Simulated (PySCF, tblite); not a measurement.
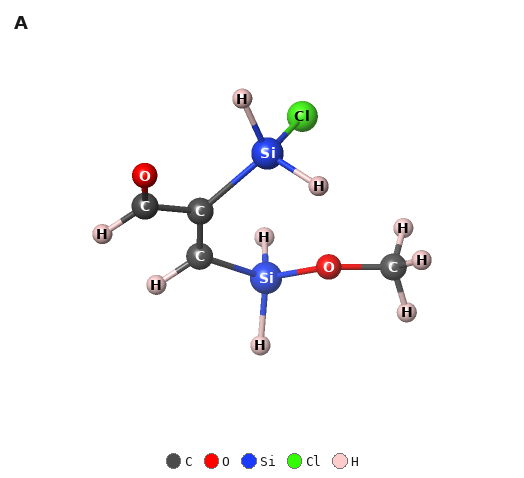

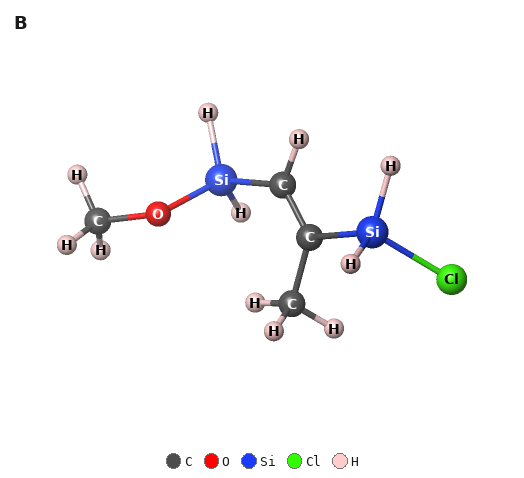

Two related species, optimised with GFN2-xTB; properties computed with PySCF 2.14.0. Both: charge 0, singlet.

Question. Identify both.

Answer. A is C4H9ClO2Si2 (CO[SiH2]/C=C(/C=O)[SiH2]Cl), B is C4H11ClOSi2 (CO[SiH2]/C=C(\C)[SiH2]Cl).

Compare them. With PBE0/pcSseg-1: dipole moment (D), HOMO–LUMO gap (eV), HOMO energy (Kohn–Sham orbital) (eV), shielding of Cl (ppm), Hirshfeld charge of Cl (e), IAO charge of Cl (e). With GFN2-xTB: mean Cl–Si length (Å).

```csv
quantity,A,B
dipole moment (D),3.63,2.36
HOMO–LUMO gap (eV),5.21,6.80
HOMO energy (Kohn–Sham orbital) (eV),−7.60,−7.88
shielding of Cl (ppm),1013.2,1004.3
Hirshfeld charge of Cl (e),−0.11,−0.13
IAO charge of Cl (e),−0.32,−0.32
mean Cl–Si length (Å),2.022,2.025
```

Each is one conformer, and GFN2-xTB frequency runs at these geometries show minima.

The geometry is semi-empirical. Around Si such bond lengths and angles can be off by a tenth of an ångström or more and by several degrees, and values that hang on the shape move with them.

Wall times with 18 to 19 atoms in the input: PBE0/pcSseg-1 NMR shielding in PySCF (2 runs), 56 to 61 s each. They ran on one thread of Arm Neoverse V1. The times give a sense of scale. The hosts were shared with other jobs.
